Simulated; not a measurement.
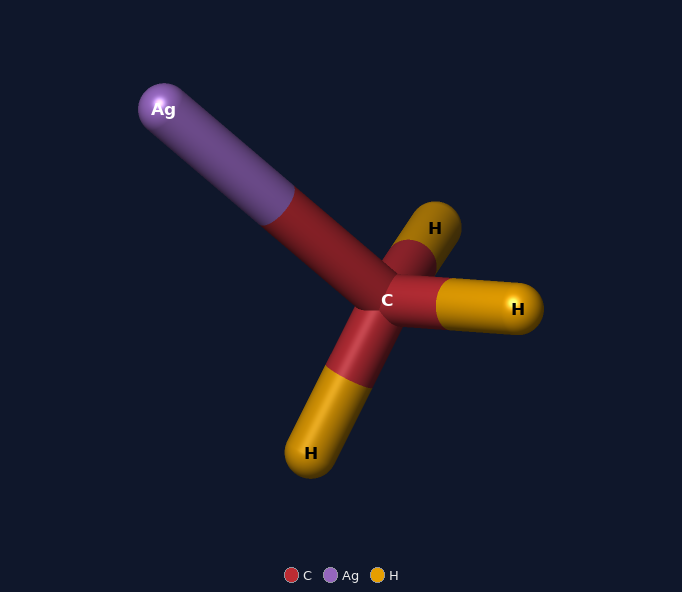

The species is neutral and a spin singlet. Geometry: atoms displaced at random (about 0.02 Å) from a stationary point of PBE0-D4. Method: RHF-CCSD(T), frozen core/def2-TZVPP, core potentials on Ag.

### What is the T1 diagnostic?

0.022.

### Estimate the dipole moment.

2.07 D.

The CCSD(T)/def2-TZVPP run behind this (5 atoms in its input) took 48 s of wall time on 2 threads (processor not recorded). The program was a development build.
